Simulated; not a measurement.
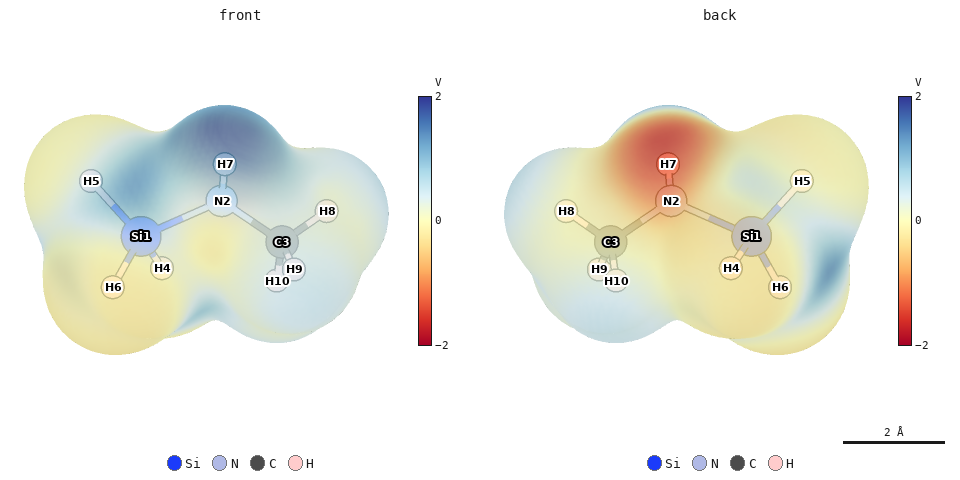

*CH7NSi. The electrostatic potential painted on the density surface at 0.002 e/bohr³, seen from the front and from behind; red is negative and blue positive.*

Not at a stationary point (largest force 1.5 eV/Å).

Computed with RKS r2SCAN-D4/def2-SVP.

```xyz
10

Si   -0.7662    1.2228    0.0176
N     0.5669    0.1227   -0.3744
C     0.5405   -1.2640    0.0478
H    -1.7795    0.3221   -0.4561
H    -0.6165    2.4744   -0.7762
H    -1.0077    1.5979    1.4534
H     1.5109    0.5050   -0.3770
H     1.1343   -1.8986   -0.6342
H     0.9139   -1.4426    1.0779
H    -0.4964   -1.6397    0.0213
```

> Describe the electrostatic potential map.

The most negative region (about −1.4 V) lies over N2, the most positive (about +1.5 V) over H7. N2 is a likely acceptor of a hydrogen bond.

Time and hardware: the r2SCAN-D4/def2-SVP relaxation behind this (10 atoms in its input) needed 25 s of wall time on 2 threads of Arm Neoverse V1, with a peak memory of 0.14 GiB. The host was shared, and the program was a development build.
